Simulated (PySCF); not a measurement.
## NMR shielding calculation of C7H12O

- system: C7H12O, SMILES C=CC(=O)CCCC
- method: GIAO wB97X-D/pcSseg-1 NMR shielding, non-relativistic, IEF-PCM chloroform (PySCF 2.14.0)

The geometry comes from this level: PBE0-D3(BJ)/def2-SVP. Figures and captions count atoms from 1; the log counts them from 0 in places.

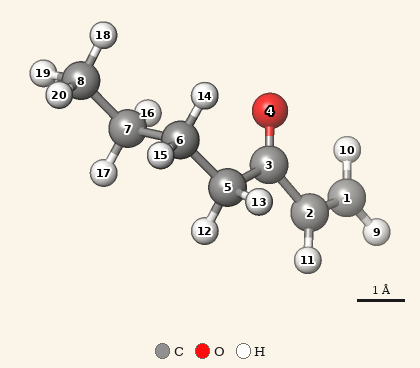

**Figure 1.** The structure as given in the input (ball-and-stick view, seen at a tilt; atoms are numbered from 1 in the order of the input). Bond lengths as drawn: C–C 1.34 to 1.52 Å, C–H 1.09 to 1.11 Å and C–O 1.21 Å.

Results in brief:

```tsv
quantity	value
outcome	converged
total energy	−349.023635 hartree
HOMO	−9.34 eV
LUMO	0.22 eV
dipole moment	3.26 D
isotropic shielding, C	−21.4 to 168.5 ppm
isotropic shielding, O	−242.9 ppm
isotropic shielding, H	24.4 to 30.6 ppm
hardware	1 CPU thread, shared host
wall time	49 s
peak memory	1.2 GiB
```

Input:
```
{"job": {"xc": "wB97X-D", "basis": "pcSseg-1", "solvent": "chloroform", "kind": "nmr", "pop": false}, "charge": 0, "multiplicity": 1}
C      3.535650     1.354458    -0.482498
C      2.928290     0.183137    -0.278846
C      1.450183     0.112055    -0.077090
O      0.764555     1.110782    -0.040813
C      0.868512    -1.273570     0.097660
C     -0.649150    -1.318990     0.092669
C     -1.260116    -1.078061    -1.282768
C     -2.779500    -1.116951    -1.275320
H      4.614136     1.431086    -0.640197
H      2.936727     2.270525    -0.495943
H      3.493086    -0.754738    -0.264028
H      1.297624    -1.932535    -0.679376
H      1.278258    -1.658782     1.050800
H     -1.025375    -0.556354     0.794215
H     -0.984221    -2.297127     0.477035
H     -0.917356    -0.100018    -1.657268
H     -0.872432    -1.834853    -1.988489
H     -3.192365    -0.343332    -0.608259
H     -3.194375    -0.944360    -2.280060
H     -3.155963    -2.091134    -0.922783
```

The first line tells a small driver script what to run in PySCF; the rest is the geometry in Å.

Launch command:
```bash
OMP_NUM_THREADS=1 python <driver script> task.json out
```

Log:
```
coarse grid: 16128 points
cycle   1  E = -348.8205927915  dE =  1.101e+00  |g| = 8.262e-01  |ddm| = 3.820e+00
cycle   2  E = -348.6936250464  dE =  1.270e-01  |g| = 1.228e+00  |ddm| = 1.730e+00
cycle   3  E = -348.9590319197  dE = -2.654e-01  |g| = 6.233e-02  |ddm| = 1.103e+00
cycle   4  E = -348.9599651968  dE = -9.333e-04  |g| = 3.431e-02  |ddm| = 7.289e-02
cycle   5  E = -348.9602618940  dE = -2.967e-04  |g| = 6.881e-03  |ddm| = 3.547e-02
cycle   6  E = -348.9602768028  dE = -1.491e-05  |g| = 2.793e-03  |ddm| = 1.210e-02
cycle   7  E = -348.9602797283  dE = -2.925e-06  |g| = 1.083e-03  |ddm| = 4.948e-03
final grid: 154128 points
cycle   8  E = -349.0236289014  dE = -2.186e-04  |g| = 4.347e-03  |ddm| = 4.614e-02
cycle   9  E = -349.0236332023  dE = -4.301e-06  |g| = 3.011e-03  |ddm| = 9.754e-03
cycle  10  E = -349.0236351501  dE = -1.948e-06  |g| = 8.422e-04  |ddm| = 2.405e-03
cycle  11  E = -349.0236352758  dE = -1.257e-07  |g| = 5.573e-04  |ddm| = 1.596e-03
cycle  12  E = -349.0236353395  dE = -6.374e-08  |g| = 7.794e-05  |ddm| = 4.182e-04
cycle  13  E = -349.0236353419  dE = -2.394e-09  |g| = 3.228e-05  |ddm| = 1.965e-04
cycle  14  E = -349.0236353424  dE = -5.329e-10  |g| = 1.272e-05  |ddm| = 6.004e-05
```

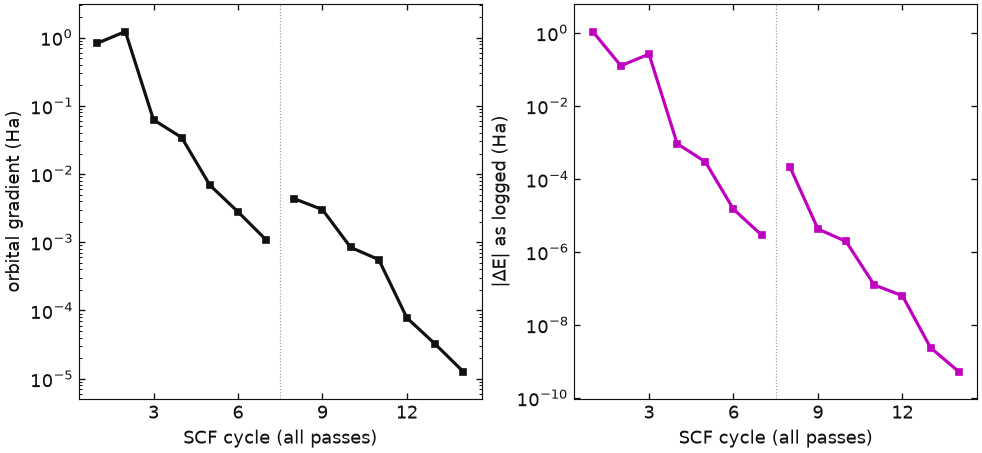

**Figure 2.** Convergence of the self-consistent field: orbital gradient and size of the energy change against the SCF cycle. The dotted line marks the change from a coarse to the final integration grid. The first 7 cycles use a coarse grid, the final grid takes over at cycle 8, and the field converges after 14 cycles in all.

```
converged SCF energy = -349.0236353424

GIAO shielding tensors (ppm)
atom      isotropic    diamagn.    paramagn.     s11        s22        s33       span
  0 C       44.084     253.014    -208.931    -79.613     36.261    175.603    255.216
  1 C       43.246     260.204    -216.959    -75.432     63.593    141.576    217.009
  2 C      -21.380     250.944    -272.325   -109.874    -55.127    100.860    210.733
  3 O     -242.879     408.846    -651.724   -780.242   -359.989    411.595   1191.836
  4 C      139.135     255.715    -116.580    118.064    131.616    167.726     49.663
  5 C      158.418     249.234     -90.816    144.162    154.958    176.134     31.972
  6 C      160.308     248.757     -88.449    144.510    163.641    172.773     28.263
  7 C      168.454     244.298     -75.844    157.170    162.033    186.160     28.990
  8 H       25.131      25.406      -0.275     22.810     24.681     27.902      5.092
  9 H       24.360      31.035      -6.675     21.409     23.261     28.410      7.002
 10 H       24.754      30.369      -5.615     21.198     23.645     29.419      8.222
 11 H       28.947      33.143      -4.196     25.029     28.774     33.038      8.009
 12 H       28.777      32.155      -3.377     24.437     28.057     33.838      9.401
 13 H       29.653      34.083      -4.430     26.259     28.934     33.765      7.506
 14 H       30.319      32.166      -1.847     25.149     29.900     35.908     10.759
 15 H       30.006      33.720      -3.714     24.799     31.131     34.089      9.289
 16 H       30.595      31.534      -0.939     25.374     30.600     35.811     10.437
 17 H       30.397      29.514       0.883     26.127     28.743     36.319     10.192
 18 H       30.234      26.921       3.313     25.766     27.387     37.549     11.783
 19 H       30.516      27.685       2.831     26.389     28.596     36.564     10.175
```

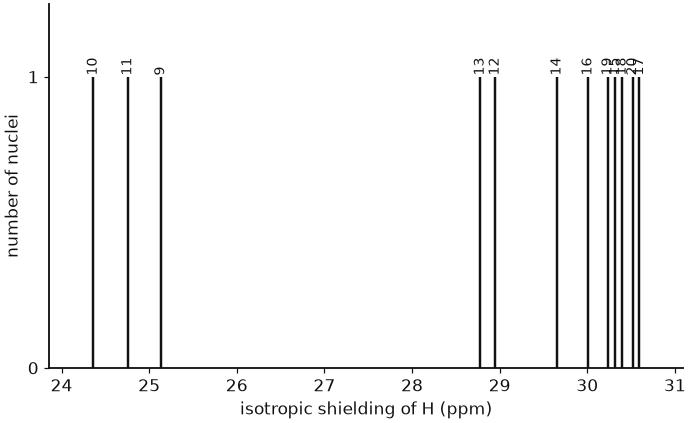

**Figure 3.** Isotropic shieldings of the hydrogen nuclei in this fixed geometry, labelled by atom number; shielding grows to the right, so chemical shift grows to the left. The least shielded is H10 (24.4 ppm), the most shielded H17 (30.6 ppm).

Hardware: one thread of Intel Xeon at 2.7 GHz. The machine was shared with other jobs.
